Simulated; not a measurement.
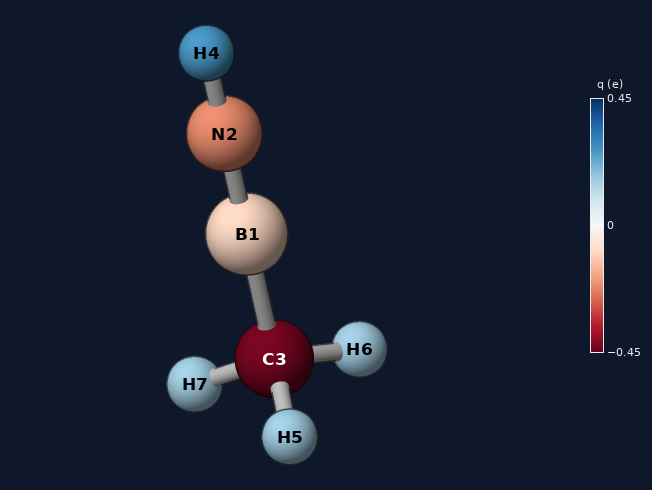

Atoms are coloured by their Mulliken charges. The computed structure is the end point of a PBE0-D4/def2-TZVP optimisation. Level of theory: RKS PBE0-D4/def2-TZVP.

**Which atom carries the highest charge (most positive or least negative)?**

H4 (0.26 e).

**And the lowest?**

C3 (−0.43 e).

Give the Mulliken charges atom by atom.

```json
{"atom": "B1", "value (e)": "−0.10"}
{"atom": "N2", "value (e)": "−0.21"}
{"atom": "C3", "value (e)": "−0.43"}
{"atom": "H4", "value (e)": "0.26"}
{"atom": "H5", "value (e)": "0.16"}
{"atom": "H6", "value (e)": "0.16"}
{"atom": "H7", "value (e)": "0.16"}
```

Mulliken values depend strongly on the basis set and can even reverse the polarity of a bond.

The PBE0-D4/def2-TZVP vibrational analysis behind this (7 atoms in its input) took 21 s on 4 threads of Arm Neoverse V1. The host was shared with other jobs. The program was a development build.
